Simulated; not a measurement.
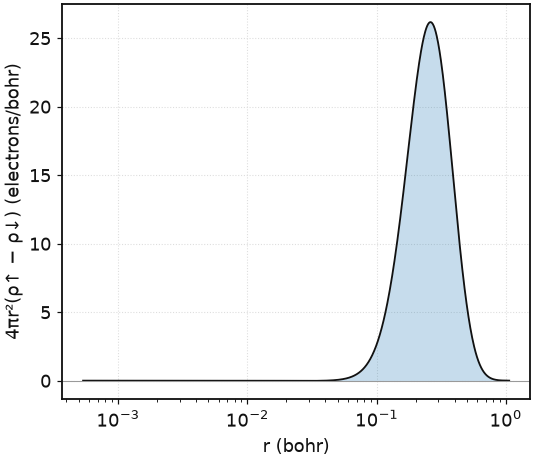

System: the neptunium ion Np⁴⁰⁺, configuration [Kr] 4d10 4f7 (high spin). Computed with the in-house radial solver: scalar-relativistic Kohn-Sham, PBEsol, spin-polarised, spherical densities, finite nucleus.

```
Z 93
configuration [Kr] 4d10 4f7
relativity scalar-relativistic
functional pbe_sol,pbe_sol
spin polarised
nucleus finite rms 5.7436 fm
c 137.035999084
```

The plot shows the radial spin density.

Question: What does the plot show?

Answer: The curve integrates to 7 unpaired electrons, held by 4f (+7). Its largest value, 26.2 electrons/bohr, lies near r = 0.26 bohr. Regions of the opposite sign are negligible.

The run behind this took 0.19 s (wall time) on one thread (processor not recorded).
